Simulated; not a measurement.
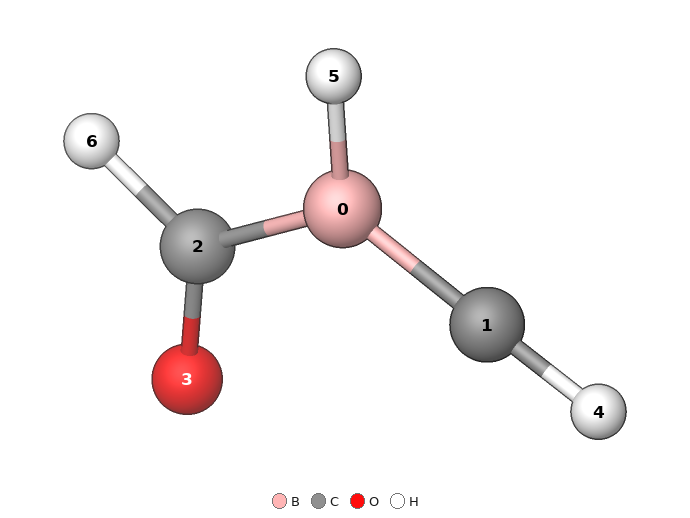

Starting geometry of the run. Atoms are numbered from 0, in the order of the input.

The calculation was set up as follows.

```yaml
crystal:
  periodic: [false, false, false]
  atoms:
    - {symbol: B, position_ang: [0.026008, 0.525295, 0.054468]}
    - {symbol: C, position_ang: [-1.208857, 0.507283, -0.582576]}
    - {symbol: C, position_ang: [0.784004, -0.688679, 0.349398]}
    - {symbol: O, position_ang: [0.433715, -1.815179, 0.080020]}
    - {symbol: H, position_ang: [-2.151501, 0.511460, -1.067348]}
    - {symbol: H, position_ang: [0.491220, 1.527456, 0.373453]}
    - {symbol: H, position_ang: [1.751994, -0.514126, 0.861982]}
basis:
  gaussian: {orbitals: def2-SVP}
hamiltonian: {xc: pbe, dispersion: d4}
relax: {f_tol: 0.03, max_steps: 250}
```

Command:

```sh
dft run in.yaml --threads 2 --pin off --events-out ev --progress --plain --max-ram 4352MiB
```

Result (its end):

```
mean field -4834.23454069 eV, -177.6548426084 hartree, gradient 1.3e-5 eV, S^2 0.000000; 1 other end points of the search recorded, 0 dependent functions left out
the calculation of the forces begins
reference -4834.23456802 eV, -177.6548436127 hartree; 14, 14 occupied and 57, 57 virtual orbitals, 787 factors
Total energy: -4834.34040392 eV, -177.6587330106 hartree
Atom 0 at    -0.108308     1.447207     0.360240 Å, force    -0.000320    -0.003241    -0.000562 eV/Å
Atom 1 at    -0.413191     0.172578    -0.138239 Å, force    -0.004110     0.004829    -0.000210 eV/Å
Atom 2 at     0.409699    -1.056746    -0.114595 Å, force     0.009835    -0.002758     0.003105 eV/Å
Atom 3 at     0.055916    -2.129119    -0.577511 Å, force    -0.000500    -0.000984    -0.000416 eV/Å
Atom 4 at    -1.400135     0.033742    -0.622933 Å, force     0.000709     0.001146     0.000520 eV/Å
Atom 5 at     0.162343     2.529545     0.789137 Å, force     0.000219     0.001128     0.000031 eV/Å
Atom 6 at     1.420258    -0.943697     0.373298 Å, force    -0.005833    -0.000119    -0.002468 eV/Å
Dipole moment:     0.041637     0.725804     0.224174 e Å
```

Time and hardware: the calculation behind this (7 atoms in its input) took 27 s on 2 threads of Arm Neoverse V2. The host was shared, and the program was a development build.
